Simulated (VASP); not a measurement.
# Pd (Palladium): structure and properties in VASP, part 2 of 3

What structure and properties does PBE give Pd (Palladium), and how near are they to the measured ones? Left out of this account: 1 further run (phonons: it ended without a result to show). The start is a cell from a database of measured crystal structures.

VASP 6.6.1; PBE; plane waves and PAW (Pd).

So far. Step 2 (Relaxing cell and atoms (PBE)): It ends with forces that vanish by symmetry and a pressure of -0.04 GPa. The volume lies +3.3 % from that of the database's start. Step 3 (Second relaxation): It ends with forces that vanish by symmetry and a pressure of 0.07 GPa. The volume moved by under 0.01 %: the run met its threshold at the first step. The relaxed cell has a = 3.935 Å (conventional setting).

## (4) Density, ELF and potential (PBE)

A single point on the relaxed cell gives a clean self-consistent state, with density, ELF and potential written out.

INCAR

```
SYSTEM = Pd
PREC = Accurate
ENCUT = 400
EDIFF = 1E-06
NELM = 100
ISMEAR = 1
SIGMA = 0.2
LREAL = .FALSE.
ALGO = Normal
GGA = PE
NBANDS = 11
LORBIT = 11
LWAVE = .FALSE.
LCHARG = .TRUE.
ISIF = 2
LELF = .TRUE.
LVHAR = .TRUE.
```

POSCAR

```
Pd
1.0
    0.0000000000      1.9674975267      1.9674975267
    1.9674975267      0.0000000000      1.9674975267
    1.9674975267      1.9674975267      0.0000000000
Pd
1
Direct
    0.0000000000      0.0000000000      0.0000000000
```

KPOINTS

```
Automatic mesh
0
Gamma
12 12 12
0 0 0
```

PAW data sets: Pd (PBE family, release 64).

The run is started by

```sh
mpirun -np 2 vasp_std
```

The log of the run:

```text
[banner, memory and clock lines left out]
running    2 mpi-ranks, on    1 nodes
 distrk:  each k-point on    2 cores,    1 groups
 distr:  one band on    1 cores,    2 groups

 POSCAR found type information on POSCAR Pd
 POSCAR found :  1 types and       1 ions
 LDA part: xc-table for (Slater+PW92), standard interpolation
|                                                                             |
|           W    W    AA    RRRRR   N    N  II  N    N   GGGG   !!!           |
|           W    W   A  A   R    R  NN   N  II  NN   N  G    G  !!!           |
|           W    W  A    A  R    R  N N  N  II  N N  N  G       !!!           |
|           W WW W  AAAAAA  RRRRR   N  N N  II  N  N N  G  GGG   !            |
|           WW  WW  A    A  R   R   N   NN  II  N   NN  G    G                |
|           W    W  A    A  R    R  N    N  II  N    N   GGGG   !!!           |
|                                                                             |
|     The number of bands has been changed from the values supplied in        |
|     The orbitals not found in the WAVECAR file will be initialized with     |
|     random numbers, which is usually adequate. For correlated               |
|     calculations, however, you should redo the groundstate calculation.     |
|     I found NBANDS = 11. Now, NBANDS = 12.                                  |
|                                                                             |

 POSCAR, INCAR and KPOINTS ok, starting setup
 FFT: planning ... GRIDC
 FFT: planning ... GRID_SOFT
 FFT: planning ... GRID
 WAVECAR not read
 entering main loop
       N       E                     dE             d eps       ncg     rms          rms(c)
DAV:   1     0.365262608777E+02    0.36526E+02   -0.43272E+03  1752   0.624E+02
DAV:   2    -0.501870802502E+01   -0.41545E+02   -0.40327E+02  2044   0.156E+02
DAV:   3    -0.549791397278E+01   -0.47921E+00   -0.47750E+00  2176   0.176E+01
DAV:   4    -0.549969719103E+01   -0.17832E-02   -0.17830E-02  2228   0.114E+00
DAV:   5    -0.549971430959E+01   -0.17119E-04   -0.17118E-04  2328   0.103E-01    0.705E+00
DAV:   6    -0.523144696068E+01    0.26827E+00   -0.10727E+00  2212   0.780E+00    0.340E+00
DAV:   7    -0.522399405606E+01    0.74529E-02   -0.33380E-02  2152   0.100E+00    0.182E+00
DAV:   8    -0.522082074532E+01    0.31733E-02   -0.24012E-03  2124   0.423E-01    0.162E-01
DAV:   9    -0.522068967424E+01    0.13107E-03   -0.67545E-04  2232   0.200E-01    0.299E-02
DAV:  10    -0.522069479645E+01   -0.51222E-05   -0.15011E-05  2184   0.302E-02    0.105E-02
DAV:  11    -0.522069387067E+01    0.92578E-06   -0.16433E-07  1504   0.399E-03
   1 F= -.52206939E+01 E0= -.52191168E+01  d E =-.473117E-02
```

The job ended after 2.6 s (2 MPI ranks of Intel Xeon 6975P-C (Granite Rapids), shared host; peak memory 0.2 GiB).

Parts of OUTCAR (step 4):

```text
The static configuration has the point symmetry O_h .

 Found     72 irreducible k-points:

   k-points           NKPTS =     72   k-points in BZ     NKDIM =     72   number of bands    NBANDS=     12

   NELECT =      10.0000    total number of electrons

 E-fermi :   9.2091

 k-point     1 :       0.0000    0.0000    0.0000
  band No.  band energies     occupation
    ...
      2       6.5400      2.00000
      3       6.5400      2.00000
      4       6.5400      2.00000
      5       8.0723      2.00000
      6       8.0723      2.00000
      7      26.4219      0.00000
      8      31.0172      0.00000
      9      31.0172      0.00000
     10      31.0172      0.00000
     11      35.5361      0.00000
    ...

 k-point     2 :       0.0833    0.0000    0.0000
  band No.  band energies     occupation
    ...
      2       6.4595      2.00000
      3       6.6209      2.00000
      4       6.6209      2.00000
      5       8.0363      2.00000
      6       8.0363      2.00000
      7      26.6464      0.00000
      8      29.5253      0.00000
      9      31.2799      0.00000
     10      31.2799      0.00000
     11      35.6509      0.00000
    ...

  Total        0.0071349      0.0071349      0.0071349     -0.0000000      0.0000000     -0.0000000
  in kB        0.7504525      0.7504525      0.7504525     -0.0000000      0.0000000     -0.0000000
  external PRESSURE =       0.7504525 kB  Pullay stress =       0.0000000 kB

 POSITION                                       TOTAL-FORCE (eV/Angst)
 -----------------------------------------------------------------------------------
      0.00000      0.00000      0.00000         0.000000      0.000000      0.000000
 -----------------------------------------------------------------------------------
    total drift:                               -0.000000      0.000000      0.000000

  FREE ENERGIE OF THE ION-ELECTRON SYSTEM (eV)
  ---------------------------------------------------
  free  energy   TOTEN  =        -5.2206938707 eV

  energy  without entropy=       -5.2159627012  energy(sigma->0) =       -5.21911681

[... 8 parts as in an earlier step ...]

[... 5 further parts left out ...]
```

Numbers from this step:

```
SCF cycles : 11
bands      : 12
pressure   : 0.07505 GPa
```

Valence electrons inside each PAW sphere by angular momentum. Sphere charges, by row:

```csv
atom,s (e),p (e),d (e),tot (e)
Pd1,0.477,0.445,8.452,9.374
```

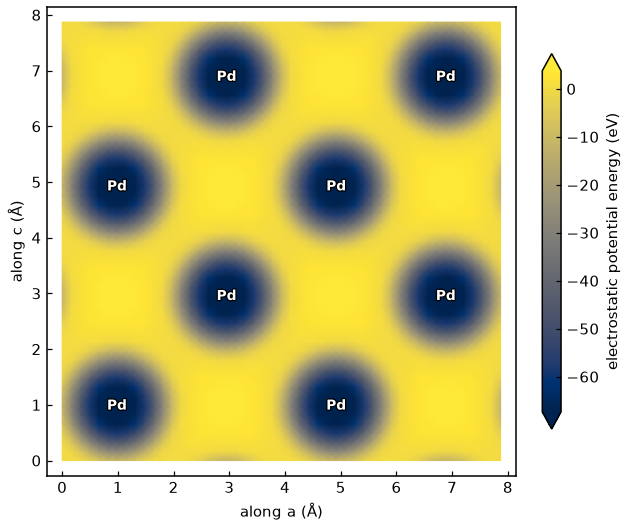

Electrostatic potential energy in the ac plane of the conventional cell at fractional y = 0.000, with atoms of Pd within 0.2 Å of it. With pseudopotentials it is smooth inside the atoms' cores, unlike the true potential. The map starts off the cell's origin, so that atoms lie inside it.

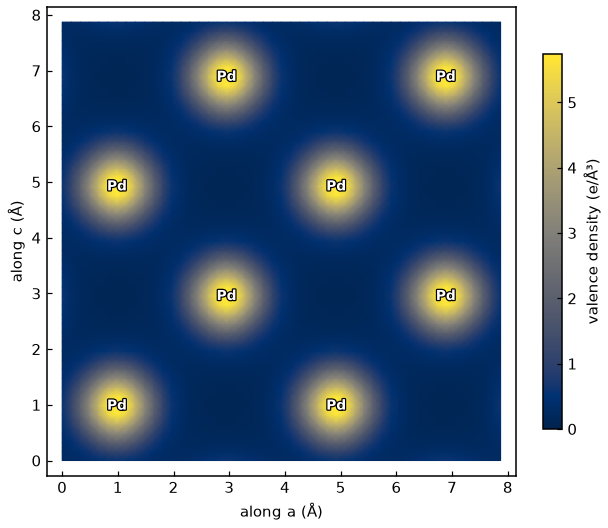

Valence density in the ac plane of the conventional cell at fractional y = 0.000, with atoms of Pd within 0.2 Å of it. It is the smooth field of the valence electrons, not physical close to the nuclei. The map starts off the cell's origin, so that atoms lie inside it.

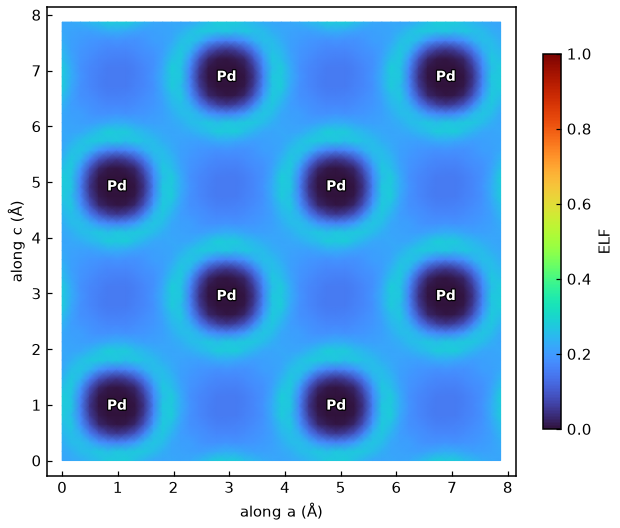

ELF in the ac plane of the conventional cell at fractional y = 0.000, with atoms of Pd within 0.2 Å of it. It is the smooth field of the valence electrons, not physical close to the nuclei. The map starts off the cell's origin, so that atoms lie inside it.

In this run the pressure is 0.08 GPa, small enough to go on.

## (5) Bands along the symmetry lines (PBE)

The mesh alone shows little of the dispersion and can miss band extrema, so KPOINTS_OPT adds a path through the symmetry points after the self-consistent cycle.

INCAR

```
SYSTEM = Pd
PREC = Accurate
ENCUT = 400
EDIFF = 1E-06
NELM = 100
ISMEAR = 1
SIGMA = 0.2
LREAL = .FALSE.
ALGO = Normal
GGA = PE
NBANDS = 16
LORBIT = 11
LWAVE = .FALSE.
LCHARG = .FALSE.
KPAR = 2
```

POSCAR is that of step 4.

KPOINTS is that of step 4.

KPOINTS_OPT

```
Line mode
16
Line-mode
Reciprocal
  0.00000000   0.00000000   0.00000000 GAMMA
  0.50000000   0.00000000   0.50000000 X

  0.50000000   0.00000000   0.50000000 X
  0.50000000   0.25000000   0.75000000 W

  0.50000000   0.25000000   0.75000000 W
  0.37500000   0.37500000   0.75000000 K

  0.37500000   0.37500000   0.75000000 K
  0.00000000   0.00000000   0.00000000 GAMMA

  0.00000000   0.00000000   0.00000000 GAMMA
  0.50000000   0.50000000   0.50000000 L

  0.50000000   0.50000000   0.50000000 L
  0.62500000   0.25000000   0.62500000 U

  0.62500000   0.25000000   0.62500000 U
  0.50000000   0.25000000   0.75000000 W

  0.50000000   0.25000000   0.75000000 W
  0.50000000   0.50000000   0.50000000 L

  0.50000000   0.50000000   0.50000000 L
  0.37500000   0.37500000   0.75000000 K

  0.62500000   0.25000000   0.62500000 U
  0.50000000   0.00000000   0.50000000 X
```

The run is started by

```sh
mpirun -np 2 vasp_std
```

The log of the run:

```text
[... set-up lines as in an earlier step ...]
 entering main loop
       N       E                     dE             d eps       ncg     rms          rms(c)
DAV:   1     0.396432672220E+02    0.39643E+02   -0.39669E+03  2368   0.470E+02
DAV:   2    -0.481067244562E+01   -0.44454E+02   -0.42318E+02  3032   0.135E+02
DAV:   3    -0.549798175054E+01   -0.68731E+00   -0.68617E+00  2904   0.166E+01
DAV:   4    -0.549970547170E+01   -0.17237E-02   -0.17235E-02  2912   0.889E-01
DAV:   5    -0.549971438211E+01   -0.89104E-05   -0.89098E-05  2880   0.561E-02    0.705E+00
DAV:   6    -0.523319613716E+01    0.26652E+00   -0.98388E-01  3328   0.585E+00    0.340E+00
DAV:   7    -0.522396988699E+01    0.92263E-02   -0.11276E-02  3080   0.612E-01    0.183E+00
DAV:   8    -0.522072444609E+01    0.32454E-02   -0.99431E-04  3344   0.205E-01    0.126E-01
DAV:   9    -0.522068940681E+01    0.35039E-04   -0.11080E-04  2712   0.656E-02    0.262E-02
DAV:  10    -0.522069482797E+01   -0.54212E-05   -0.63370E-06  3200   0.168E-02    0.963E-03
DAV:  11    -0.522069389383E+01    0.93414E-06   -0.23863E-07  2232   0.347E-03
   1 F= -.52206939E+01 E0= -.52191168E+01  d E =-.473130E-02
 Start KPOINTS_OPT (optional k-point list driver)
k-point batch [1-72\160]
       N       E                     dE             ncg
DAV:   1     0.818346182759E+04   -0.14921E+05     2312
DAV:   2     0.488919065259E+04   -0.32943E+04     3096
DAV:   3     0.484180852574E+04   -0.47382E+02     2968
DAV:   4     0.484169999906E+04   -0.10853E+00     2872
DAV:   5     0.484169950863E+04   -0.49043E-03     3016
DAV:   6     0.484169950524E+04   -0.33854E-05     2720
DAV:   7     0.484169950521E+04   -0.29971E-07     2528
[...]
k-point batch [145-160\160]
       N       E                     dE             ncg
DAV:   1     0.268102416421E+05   -0.57134E+04      520
DAV:   2     0.260714737917E+05   -0.73877E+03      720
DAV:   3     0.260604347343E+05   -0.11039E+02      632
DAV:   4     0.260604196340E+05   -0.15100E-01      688
DAV:   5     0.260604195823E+05   -0.51705E-04      616
DAV:   6     0.260604195820E+05   -0.27517E-06      640
```

It took 5.8 s on 2 MPI ranks; peak memory 0.23 GiB.

From OUTCAR (step 5):

```text
   k-points           NKPTS =     72   k-points in BZ     NKDIM =     72   number of bands    NBANDS=     16

   NELECT =      10.0000    total number of electrons

 E-fermi :   9.2091

 k-point     1 :       0.0000    0.0000    0.0000
  band No.  band energies     occupation
    ...
      2       6.5400      2.00000
      3       6.5400      2.00000
      4       6.5400      2.00000
      5       8.0723      2.00000
      6       8.0723      2.00000
      7      26.4219      0.00000
      8      31.0172      0.00000
      9      31.0172      0.00000
     10      31.0172      0.00000
     11      35.5362      0.00000
    ...

  Total        0.0063073      0.0063073      0.0063073     -0.0000000      0.0000000     -0.0000000
  in kB        0.6634089      0.6634089      0.6634089     -0.0000000      0.0000000     -0.0000000
  external PRESSURE =       0.6634089 kB  Pullay stress =       0.0000000 kB

 POSITION                                       TOTAL-FORCE (eV/Angst)
 -----------------------------------------------------------------------------------
      0.00000      0.00000      0.00000         0.000000     -0.000000     -0.000000
 -----------------------------------------------------------------------------------
    total drift:                                0.000000     -0.000000     -0.000000

  FREE ENERGIE OF THE ION-ELECTRON SYSTEM (eV)
  ---------------------------------------------------
  free  energy   TOTEN  =        -5.2206938938 eV

  energy  without entropy=       -5.2159625963  energy(sigma->0) =       -5.21911679

[... 9 parts as in an earlier step ...]

[... 7 further parts left out ...]
```

Spin-orbit coupling is off here; it would split degenerate levels.

This step gave:

```
bands    : 16
pressure : 0.06634 GPa
```

The electronic bands at the labelled points (eV, zero at the Fermi level; # counts the bands kept):

```csv
point,#2,#3,#4,#5,#6
Γ,-2.67,-2.67,-2.67,-1.14,-1.14
X,-4.82,-0.03,0.29,0.29,3.39
W,-3.18,-3.18,-1.22,0.30,8.76
K,-3.91,-1.84,-0.87,-0.13,7.00
Γ,-2.67,-2.67,-2.67,-1.14,-1.14
L,-2.71,-2.71,0.00,0.00,1.13
U,-3.91,-1.84,-0.87,-0.13,7.00
W,-3.18,-3.18,-1.22,0.30,8.76
L,-2.71,-2.71,0.00,0.00,1.13
K,-3.91,-1.84,-0.87,-0.13,7.00
jump to U,-3.91,-1.84,-0.87,-0.13,7.00
X,-4.82,-0.03,0.29,0.29,3.39
```

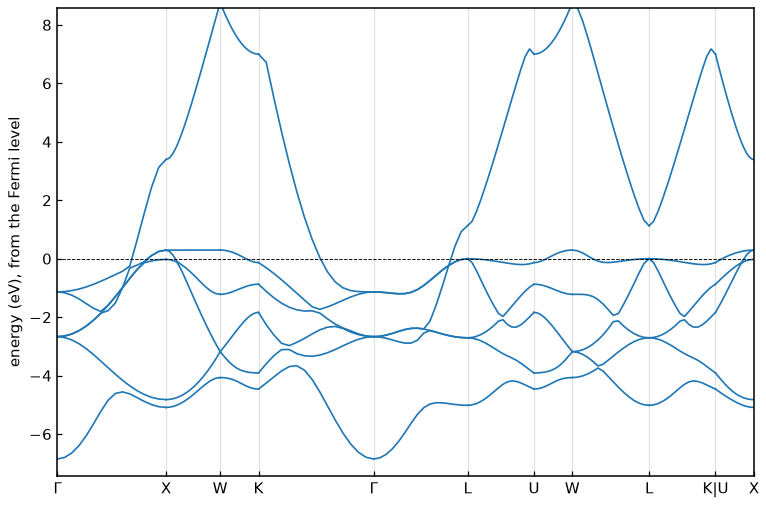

Electronic bands along the path.

There is no gap at this level.

## (6) Total and projected DOS (PBE)

A density of states needs more k-points than a total energy; ISMEAR = -5 takes tetrahedra, and LORBIT projects the states on the PAW spheres. The mesh is finer than in the run before.

INCAR, as its differences from that of step 5:

```diff
@@ -5,3 +5,3 @@
 NELM = 100
-ISMEAR = 1
+ISMEAR = -5
 SIGMA = 0.2
@@ -15 +15,2 @@
 KPAR = 2
+NEDOS = 2001
```

POSCAR is that of step 5.

KPOINTS

```
Automatic mesh
0
Gamma
17 17 17
0 0 0
```

The run is started by

```sh
mpirun -np 2 vasp_std
```

The log of the run:

```text
[... set-up lines as in an earlier step ...]
 entering main loop
       N       E                     dE             d eps       ncg     rms          rms(c)
DAV:   1     0.398562710995E+02    0.39856E+02   -0.38958E+03  5352   0.462E+02
DAV:   2    -0.481293986193E+01   -0.44669E+02   -0.42832E+02  6888   0.134E+02
DAV:   3    -0.548741417601E+01   -0.67447E+00   -0.67350E+00  6824   0.165E+01
DAV:   4    -0.548911631868E+01   -0.17021E-02   -0.17047E-02  6464   0.880E-01
DAV:   5    -0.548912583579E+01   -0.95171E-05   -0.95235E-05  6824   0.564E-02    0.706E+00
DAV:   6    -0.522642250619E+01    0.26270E+00   -0.10087E+00  7648   0.584E+00    0.342E+00
DAV:   7    -0.521764699094E+01    0.87755E-02   -0.79086E-03  6816   0.512E-01    0.187E+00
DAV:   8    -0.521425300041E+01    0.33940E-02   -0.83789E-04  7720   0.163E-01    0.897E-02
DAV:   9    -0.521419969686E+01    0.53304E-04   -0.41065E-05  6104   0.401E-02    0.257E-02
DAV:  10    -0.521421131408E+01   -0.11617E-04   -0.38369E-06  7632   0.136E-02    0.653E-03
DAV:  11    -0.521421006087E+01    0.12532E-05   -0.68331E-08  4872   0.199E-03    0.349E-04
DAV:  12    -0.521421035411E+01   -0.29324E-06   -0.30142E-09  5672   0.370E-04
   1 F= -.52142104E+01 E0= -.52142104E+01  d E =0.000000E+00
 -----------------------------------------------------------------------------
|                                                                             |
|           W    W    AA    RRRRR   N    N  II  N    N   GGGG   !!!           |
|           W    W   A  A   R    R  NN   N  II  NN   N  G    G  !!!           |
|           W    W  A    A  R    R  N N  N  II  N N  N  G       !!!           |
|           W WW W  AAAAAA  RRRRR   N  N N  II  N  N N  G  GGG   !            |
|           WW  WW  A    A  R   R   N   NN  II  N   NN  G    G                |
|           W    W  A    A  R    R  N    N  II  N    N   GGGG   !!!           |
|                                                                             |
|     Tetrahedron method does not include variations of the Fermi             |
|     occupations, so forces and stress will be inaccurate. We suggest        |
|     using a different smearing scheme ISMEAR = 1 or 2 for metals in         |
|     relaxations.                                                            |
|                                                                             |
 -----------------------------------------------------------------------------
```

Run time: 6.4 s. Hardware: 2 MPI ranks; peak memory 0.26 GiB; 12 s of CPU time.

From OUTCAR (step 6):

```text
   k-points           NKPTS =    165   k-points in BZ     NKDIM =    165   number of bands    NBANDS=     16

   NELECT =      10.0000    total number of electrons

 E-fermi :   9.2323

 k-point     1 :       0.0000    0.0000    0.0000
  band No.  band energies     occupation
    ...
      2       6.5579      2.00000
      3       6.5579      2.00000
      4       6.5579      2.00000
      5       8.0918      2.00000
      6       8.0918      2.00000
      7      26.4211      0.00000
      8      31.0166      0.00000
      9      31.0166      0.00000
     10      31.0166      0.00000
     11      35.5831      0.00000
    ...

  Total        0.0329559      0.0329559      0.0329559      0.0000000     -0.0000000      0.0000000
  in kB        3.4663405      3.4663405      3.4663405      0.0000000     -0.0000000      0.0000000
  external PRESSURE =       3.4663405 kB  Pullay stress =       0.0000000 kB

  FREE ENERGIE OF THE ION-ELECTRON SYSTEM (eV)
  ---------------------------------------------------
  free  energy   TOTEN  =        -5.2142103541 eV

  energy  without entropy=       -5.2142103541  energy(sigma->0) =       -5.21421035

[... 7 parts as in an earlier step ...]

[... 10 further parts left out ...]
```

The DOS at the Fermi level is high for the number of transition-metal atoms. It is one value on this mesh and may be a narrow spike; if it stands, a magnetic instability is possible, which a run without spin can't show. With tetrahedra the forces and stress of a metal are not exact derivatives of the energy.

Numbers from this step:

- SCF cycles: 12
- irreducible k-points: 165
- free energy (TOTEN): -5.214 eV
- Fermi energy: 9.232 eV
- pressure: 0.3466 GPa
- DOS at the Fermi level: 2.662 states/eV/cell

The density of states has structure finer than the step of the table below, so its rows give means over 1 eV, whole bins alone (the curve runs from -8.96 to 8.00 eV). Peaks (eV: height): total -4.4: 2.83, -2.3: 4.10, -1.8: 2.29, -1.2: 2.41, 0.0: 3.52; Pd d -4.4: 2.12, -2.3: 3.68, -1.8: 1.97, -1.2: 2.21, 0.0: 3.41; Pd s -4.4: 0.310, -2.3: 0.0579, 7.3: 0.159.

States under -9.0 eV and over 8.0 eV are left out. The density of states by energy, zero at the Fermi level; means over each step; values in states/eV/cell:

```csv
energy (eV),total,Pd d,Pd s
-8,0,0,0
-7,0.0105,0,0.00765
-6,0.0870,0.00280,0.0575
-5,0.790,0.479,0.174
-4,1.95,1.55,0.128
-3,1.88,1.62,0.0360
-2,2.16,1.89,0.0391
-1,1.91,1.76,0.0207
0,1.68,1.59,0.0207
1,0.243,0.142,0.0295
2,0.256,0.118,0.0335
3,0.259,0.100,0.0328
4,0.254,0.0850,0.0287
5,0.219,0.0685,0.0227
6,0.171,0.0499,0.0163
7,0.202,0.0645,0.0576
```

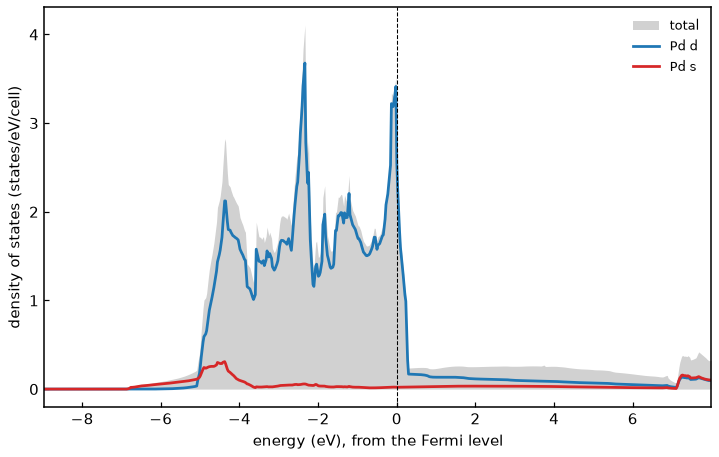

Density of states, plotted against energy.

The finer mesh and the other smearing move the Fermi level by +0.02 eV from the 12×12×12 run, a small shift, which tests the Fermi level alone. Of the states within 0.3 eV of the Fermi level, the largest shares in the PAW spheres are Pd d 96 %. The rest lies in smaller channels or between the spheres.

[end of part 2 of 3]

[Lines on the potential files, build, host, timing and source positions are cut from VASP's logs without a mark.]

[Logs are printed without paths, hosts, clocks, repeated set-up lines and the standing remarks that a program may print on its own settings, such as how far it seeks lower states.]

[Hosts, paths, dates, database ids (printed as entryN), source tags and the programs' standing remarks are cut or masked in the printed files.]

[A measured line is paired with the nearest computed mode of its activity, which favours agreement.]

[In band tables of VASP the shares of atoms and orbitals are scaled to a sum of 1 inside the atoms' spheres.]
